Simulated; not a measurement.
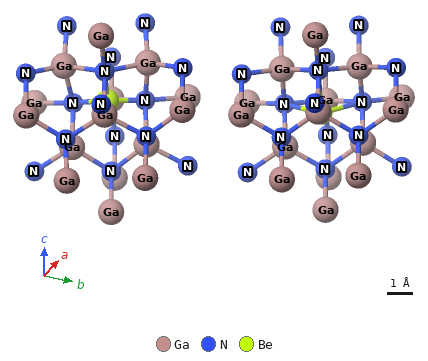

Two geometries of a defect cell of composition Ga48N48Be (cell charge −1), drawn at one scale. One is the start of a relaxation, the other its converged end. The picture is a ball-and-stick view of the atoms within 4.2 Å of the atom that moves most (axes of the cell of the calculation (origin shifted)), seen from a free direction.

Computed with DFT, PBEsol, PAW, plane waves. (plane-wave cutoff 420 eV; k-point mesh 1 × 1 × 1; mesh shifted by (0.25, 0.25, 0.25); collinear spin; atoms relaxed in a fixed cell; force threshold 0.03 eV/Å; at most 80 steps)

Which of the two is the end point?

The left one is the relaxed one. After 6 geometry steps the energy has fallen by 3.550 eV per cell of the calculation. Largest force component: 3.8 eV/Å at the start, 0.021 eV/Å at the end. The Be atom moves most: 0.57 Å along +c. Largest moves by element: Be 0.57 Å, Ga 0.22 Å, N 0.14 Å. The lattice vectors keep their values. Near-neighbour distances that change, for instance: Be–N 2.123 → 1.766 Å, Be–Ga 2.045 → 2.401 Å, Be–N 2.088 → 1.762 Å, Be–N 2.070 → 1.768 Å. Among the angles between lasting bonds that change: Ga–N–Be 60.2° → 77.5°, N–Ga–N 111.2° → 95.2°, N–Be–N 98.9° → 114.2°.

Limits of the set-up: the cell is charged, on a uniform background, and energies carry no finite-size correction.

The PBEsol relaxation behind this (97 atoms in its input) took 8.4 s of wall time on one NVIDIA GB200 GPU, with 8 threads of Arm Neoverse V2. The command was `dft run in.yaml --threads 8 --pin off --max-ram 118750MiB --runs-dir r --events-out ev --progress --plain --backend cuda --devices 0, --max-vram 170GiB`. The host was shared, and the program was a development build.
